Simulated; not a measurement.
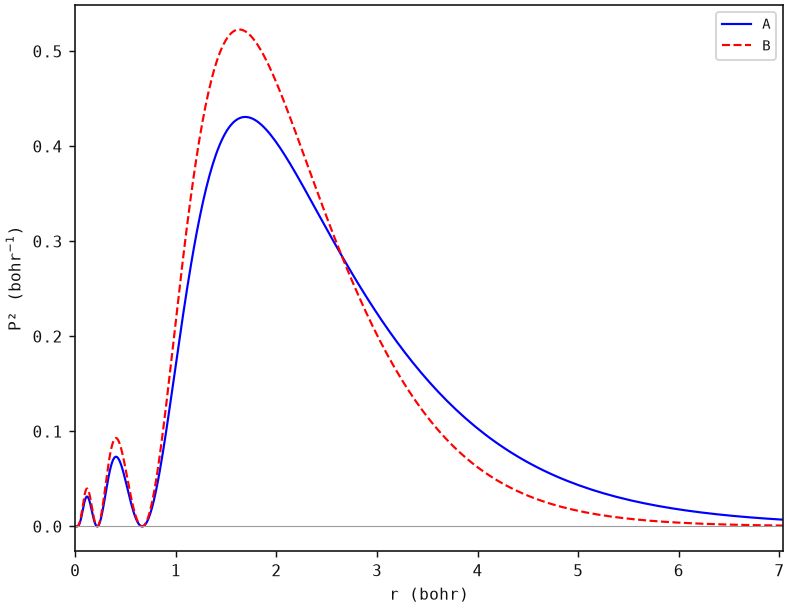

Two charge states of hafnium were computed: Hf in [Xe] 4f14 5d2 6s2 (both spins equally filled); Hf⁺ in [Xe] 4f14 5d1 6s2 (high spin). The calculation used the in-house radial solver at this level: scalar-relativistic Kohn-Sham, PBE, spin-polarised, spherical densities, finite nucleus.

The plot shows P² of the 5d up orbital in both runs (large components where relativistic).

Which curve belongs to which run?

A is Hf in [Xe] 4f14 5d2 6s2 (both spins equally filled) (⟨r⟩ = 2.51 bohr, eigenvalue −2.69 eV); B is Hf⁺ in [Xe] 4f14 5d1 6s2 (high spin) (⟨r⟩ = 2.16 bohr, eigenvalue −11.0 eV). Fewer electrons screen less, so the orbital shrinks.

Of two timed runs behind this, the shorter needed 0.48 s of wall time and the longer 0.51 s, on one thread (processor not recorded).
